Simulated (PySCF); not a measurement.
# Ge²⁺: atomic calculation

Ge²⁺, configuration 1s2 2s2 2p6 3s2 3p6 3d10 4s2, multiplicity 1. Computed at this level: unrestricted PBE, def2-TZVP, non-relativistic, point nucleus (PySCF).

### The input
```python
from pyscf import gto, scf, dft, mp, cc
import basis_set_exchange as bse
mol = gto.M(atom="Ge 0 0 0", charge=2, spin=0, symmetry="D2h",
            basis=gto.basis.parse(bse.get_basis("def2-TZVP", elements=["Ge"], fmt="nwchem", header=False)))
mf = dft.UKS(mol, xc="PBE")
mf.irrep_nelec = {'Ag': (6, 6), 'B1g': (1, 1), 'B2g': (1, 1), 'B3g': (1, 1), 'B1u': (2, 2), 'B2u': (2, 2), 'B3u': (2, 2)}
mf.kernel()
```

The script is an equivalent of what the driver set up; the driver started from orbitals of its own, so the log can be shorter than this script's would be, and it computed the properties (radii, ⟨L²⟩, response) afterwards. It also set what the script leaves out: ang = 26. It held the occupations shell by shell, which the script's counts by irreducible representation don't always enforce.

The run was one of a batch that the task file lists, launched with:
```bash
OMP_NUM_THREADS=1 python <driver script> TASK.json OUT
```

### Output (extracts)
```
damping factor = 0
level_shift factor = 0
DIIS = <class 'pyscf.scf.diis.CDIIS'>
diis_start_cycle = 1
diis_space = 10
diis_damp = 0
SCF conv_tol = 1e-09
SCF conv_tol_grad = None
number electrons alpha = 15  beta = 15
XC functionals = PBE
    J. P. Perdew, K. Burke, and M. Ernzerhof.,  Phys. Rev. Lett. 77, 3865 (1996)
    J. P. Perdew, K. Burke, and M. Ernzerhof.,  Phys. Rev. Lett. 78, 1396 (1997)
    J. P. Perdew, K. Burke, and M. Ernzerhof.,  Phys. Rev. Lett. 77, 3865 (1996)
    J. P. Perdew, K. Burke, and M. Ernzerhof.,  Phys. Rev. Lett. 78, 1396 (1997)
cycle= 1 E= -2075.72639242866  delta_E= -0.00786  |g|= 0.221  |ddm|= 0.221
cycle= 2 E= -2075.7232970698  delta_E= 0.0031  |g|= 0.271  |ddm|= 0.158
cycle= 3 E= -2075.73223195917  delta_E= -0.00893  |g|= 0.00105  |ddm|= 0.0905
cycle= 4 E= -2075.73223210455  delta_E= -1.45e-07  |g|= 3.22e-05  |ddm|= 0.000509
cycle= 5 E= -2075.73223210474  delta_E= -1.91e-10  |g|= 1.11e-06  |ddm|= 2.92e-05
converged SCF energy = -2075.73223210474  <S^2> = -1.2434498e-14  2S+1 = 1
```

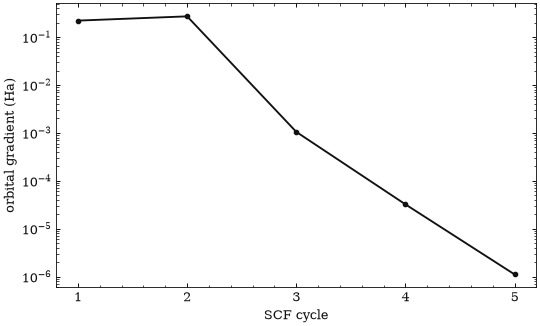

Figure 1. Convergence: orbital gradient against the SCF cycle. The residual falls almost steadily, with no more than small rises or pauses. It goes from 0.22 to 1.1×10⁻⁶ in 5 steps.

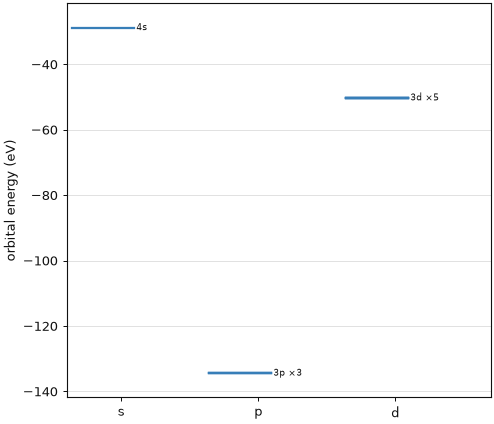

Figure 2. Orbital energies of the mean field, from the top down to −134.4 eV, by angular momentum; ×n counts the orbitals under one label. The highest filled orbital is 4s at −28.8 eV, the lowest empty one p at −19.8 eV.

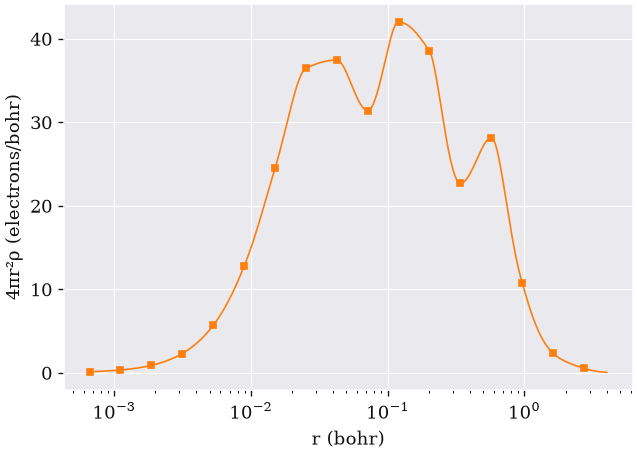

Figure 3. Spherically averaged radial density 4πr²ρ of the mean field; markers are the stored points, which are sparse, and the line is a monotone interpolation between them. The largest stored value is 42.0 electrons/bohr at r = 0.12 bohr. Root-mean-square radii of the shells: 2p 0.205, 2s 0.232, 3s 0.681, 3p 0.705, 3d 0.821, 4s 2.11 bohr.

### What the run reported

| quantity | value |
| --- | --- |
| outcome | converged |
| total energy | −2075.7322 hartree |
| kinetic energy | 2072.2828 hartree |
| SCF iterations | 5 |
| hardware | 1 thread of Arm Neoverse N1, 15 GiB of memory available, shared host |

### What is odd here

This input holds a deliberate oddity: angular grid far too coarse. The program ran to the end. The state is spherical (⟨L²⟩ = 0), so a coarse angular grid should matter little or not at all here.

Timing: the PySCF run behind this took 0.13 s of wall time on one thread of Arm Neoverse N1. The machine was shared with other jobs, which can slow a run. Work shared with other runs, such as the integrals, isn't counted.
